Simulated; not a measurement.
## Electronic structure of C2H8AlNO in real space

The calculation's input:

```
crystal:
  periodic: [false, false, false]
  atoms:
    - {symbol: Al, position_ang: [-0.109706, 0.113319, -0.389825]}
    - {symbol: N, position_ang: [1.615758, -0.361996, 0.294447]}
    - {symbol: O, position_ang: [-0.778971, -1.359348, -0.966469]}
    - {symbol: C, position_ang: [-0.767118, -1.584187, 0.483775]}
    - {symbol: H, position_ang: [0.665971, -1.013650, 0.824420]}
    - {symbol: C, position_ang: [-0.635542, 1.964580, -0.605131]}
    - {symbol: H, position_ang: [2.268918, -0.903493, -0.256546]}
    - {symbol: H, position_ang: [2.117687, 0.206226, 0.962444]}
    - {symbol: H, position_ang: [-0.373448, -2.580800, 0.715928]}
    - {symbol: H, position_ang: [-1.770425, -1.510676, 0.917688]}
    - {symbol: H, position_ang: [-0.332597, 2.337906, -1.589066]}
    - {symbol: H, position_ang: [-1.720914, 2.074707, -0.536250]}
    - {symbol: H, position_ang: [-0.179711, 2.617313, 0.144586]}
basis:
  gaussian: {orbitals: def2-TZVPP}
hamiltonian: {xc: pbe0, dispersion: d4}
output: {orbitals: {seedname: orbitals}}
```

Launched as:

```sh
dft run in.yaml --threads 8 --pin off --events-out ev --progress --plain --max-ram 19148MiB
```

A transition-state structure; geometry: PBE0-D4/def2-TZVP.

All numbers below come from an electronic-structure code, RKS PBE0-D4/def2-TZVPP.

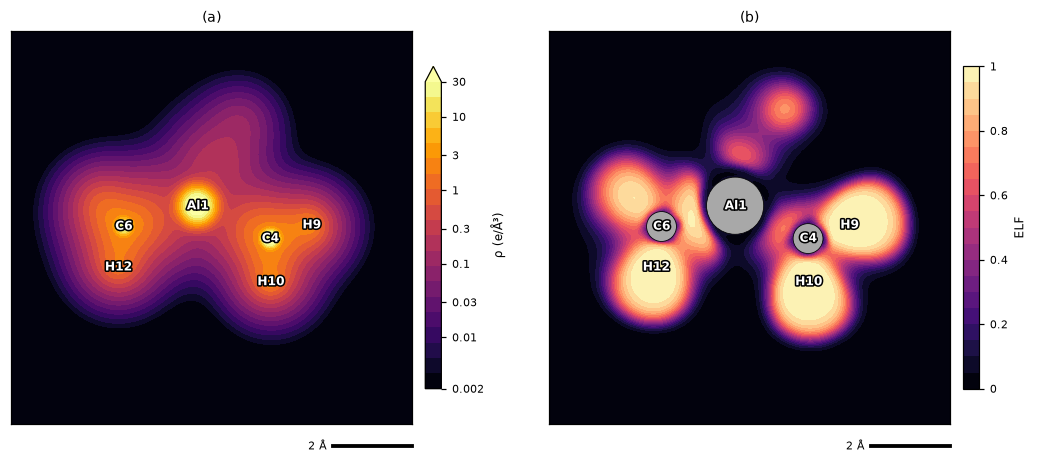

Figure 1. (a) total electron density; (b) ELF on the plane of atoms Al1, C4 and H10. Grey discs cover the atomic cores in the ELF map.

### Interpret the plot.

- The plane passes through Al, C and H nuclei.
- C–Al (1.94 Å): ρ at the midpoint is about 0.73 e/Å³; the ELF peaks at about 0.95 between the atoms (a shared but strongly polarised pair).
- C–Al (2.02 Å): the density is about 0.54 e/Å³ at the midpoint; the ELF peaks at about 0.70 in the valence shell of C, 0.7 Å from its nucleus, and is about 0.45 at the midpoint.
- C–H (1.09 Å): ρ is about 1.9 e/Å³ halfway; the ELF climbs to about 1 towards the hydrogen, as it does in any bond to H: a covalent bond by its length.

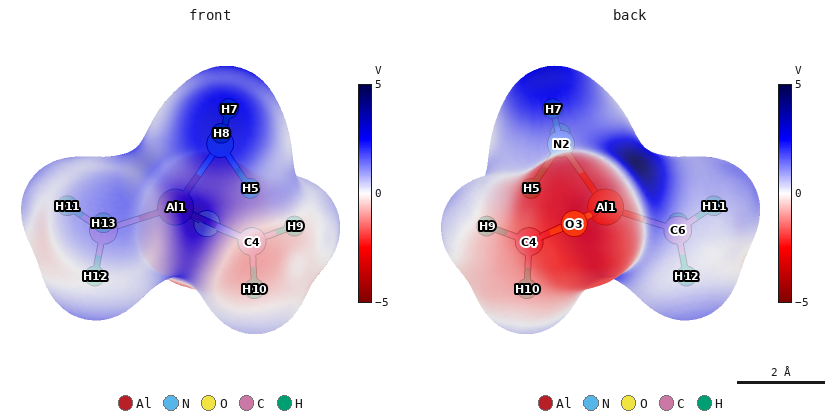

Figure 2. The molecular electrostatic potential painted on the density surface at 0.004 e/bohr³, seen from the front and from behind; red is negative and blue positive.

### Which sites attract a positive test charge, and which a negative one?

A positive charge is drawn to the negative regions and a negative charge to the positive ones. The most negative region (about −2.6 V) lies over O3, the most positive (about +4.2 V) over Al1. O3 is a likely acceptor of a hydrogen bond.

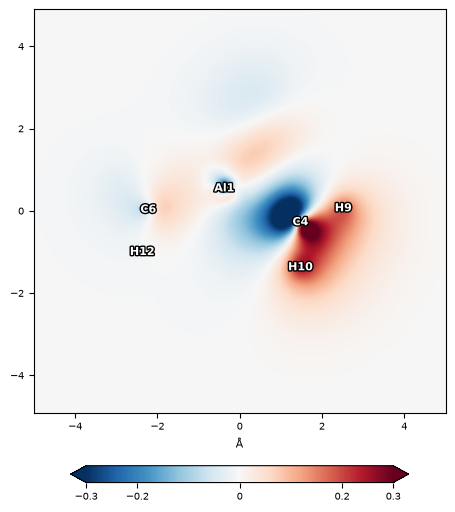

Figure 3. The HOMO on the plane of atoms Al1, C4 and H10 (values in Å⁻³ᐟ²; the overall sign is arbitrary).

### Where does this orbital lie, and at what energy?

It lies mainly on C4 (about 35 %), O3 (about 25 %), N2 (about 15 %), Al1 (about 10 %) and H5 (about 5 %). Its energy is −5.71 eV.

Time and hardware: the PBE0-D4/def2-TZVPP run behind this (13 atoms in its input) took 1.9 s of wall time on 8 threads of virtual AMD Turin. The host was shared, and the program was a development build.
